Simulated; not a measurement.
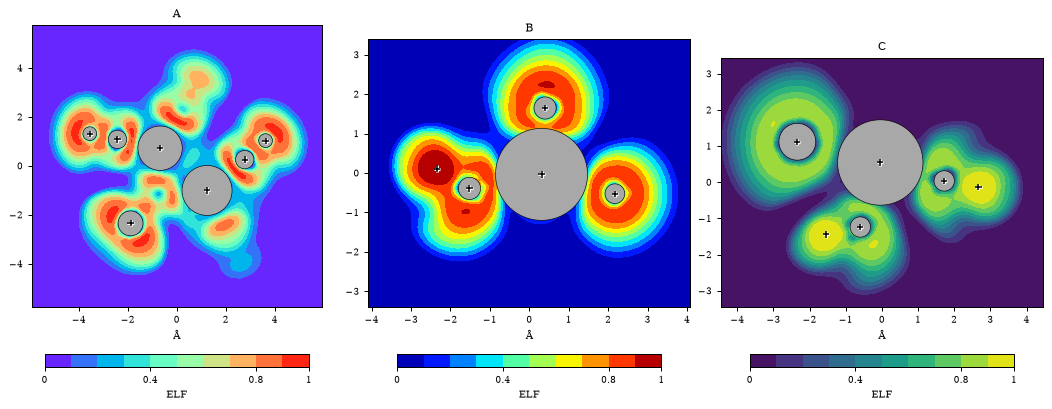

The ELF of 3 systems, each on a plane through atoms (crosses mark nuclei in the plane; grey discs cover the cores).

Level of theory: isolated molecule in a Gaussian basis; Kohn-Sham density functional theory, functional PBE0.

System 1: Cl$_{3}$H$_{2}$NbO$_{2}$, the plane of atoms Cl2, Nb4 and H7. Geometry: PBE0-D4/def2-SVP; core potentials replace the inner electrons of Nb.

```xyz
8

Cl   -1.7903   -0.9878   -1.3222
Cl    0.5747    1.0980   -2.1977
Cl   -0.5608    2.2722    0.6388
Nb   -0.1634    0.1513   -0.1601
O     1.5454   -0.5871   -0.0030
O    -0.6787   -0.6133    1.4330
H     2.2011   -0.4186   -0.6943
H    -1.0358   -0.9717    2.2498
```

System 2: C$_{10}$ClCo$_{2}$O$_{9}$Rh, the plane of atoms C6, Rh23 and Co13. Geometry: PBE-D3(BJ)/def2-SVP; core potentials replace the inner electrons of Rh.

```yaml
atoms:
  - { symbol: C, position_ang: [0.1202, -0.0310, -1.2978] }
  - { symbol: C, position_ang: [2.4251, -1.3697, -0.1107] }
  - { symbol: C, position_ang: [0.3864, -1.7338, 1.7557] }
  - { symbol: C, position_ang: [0.2433, -2.7589, -0.8863] }
  - { symbol: C, position_ang: [-2.5279, -1.3933, -0.5056] }
  - { symbol: C, position_ang: [-1.9527, 0.4158, 1.8503] }
  - { symbol: C, position_ang: [-2.5276, 1.4319, -0.9978] }
  - { symbol: C, position_ang: [2.4209, 1.5083, -0.8695] }
  - { symbol: C, position_ang: [0.1120, 2.7262, -0.3031] }
  - { symbol: C, position_ang: [1.2442, 1.2280, 1.7406] }
  - { symbol: Cl, position_ang: [0.1973, -0.0703, -3.0192] }
  - { symbol: Co, position_ang: [0.6682, -1.2919, 0.0225] }
  - { symbol: Co, position_ang: [0.8863, 1.1667, -0.0353] }
  - { symbol: O, position_ang: [3.5767, -1.4603, -0.1929] }
  - { symbol: O, position_ang: [0.1843, -2.0594, 2.8476] }
  - { symbol: O, position_ang: [0.0056, -3.7163, -1.4901] }
  - { symbol: O, position_ang: [-3.1467, -2.3295, -0.7821] }
  - { symbol: O, position_ang: [-2.1842, 0.6311, 2.9591] }
  - { symbol: O, position_ang: [-3.1835, 2.1594, -1.6089] }
  - { symbol: O, position_ang: [3.3972, 1.7809, -1.4257] }
  - { symbol: O, position_ang: [-0.3515, 3.7762, -0.4655] }
  - { symbol: O, position_ang: [1.4807, 1.2650, 2.8724] }
  - { symbol: Rh, position_ang: [-1.4745, 0.1248, -0.0578] }
```

System 3: FH$_{3}$O$_{4}$W (SMILES [O]=[W]([OH])([OH])([OH])[F]), the plane of atoms F1, W6 and O2. Geometry: PBE0-D4/def2-SVP; core potentials replace the inner electrons of W.

```csv
atom,x (Å),y (Å),z (Å)
F,-1.2762,-0.9944,-0.6687
O,0.1521,-1.9992,1.5239
O,-0.5443,0.7392,0.9288
O,2.0150,-0.0690,0.7213
O,1.0362,-1.6751,-1.2068
W,0.3545,-0.8186,0.3372
H,-1.4454,0.9284,0.6413
H,2.7053,-0.1782,1.3820
H,0.4495,-1.9569,-1.9186
```

> Match each panel to its system.

Panel A is system 2, C$_{10}$ClCo$_{2}$O$_{9}$Rh: the plane holds C, Cl, Co, O and Rh. C–O (1.15 Å): the ELF peaks at about 0.90 between the atoms (a multiple bond). Panel B is system 3, FH$_{3}$O$_{4}$W: the plane holds F, O, W and H. W–O (1.69 Å): the ELF peaks at about 0.80 in the valence shell of O, 0.5 Å from its nucleus, and drops to about 0.40 between the two atoms. Panel C is system 1, Cl$_{3}$H$_{2}$NbO$_{2}$: the plane holds Cl, Nb, O and H. Nb4···H7 (2.49 Å): the ELF climbs to about 0.95 towards the hydrogen.

Time and hardware: 3 timed runs behind this (inputs of 8 to 23 atoms) needed 3.6 to 25 s of wall time each, on 2 to 8 threads of various Intel Xeon processors. Launch command of the longest: `dft run input.yaml --threads 8 --pin off --max-ram 27840MiB --events-out events.jsonl --progress --plain --runs-dir runs`. The hosts were shared, and the program was a development build.
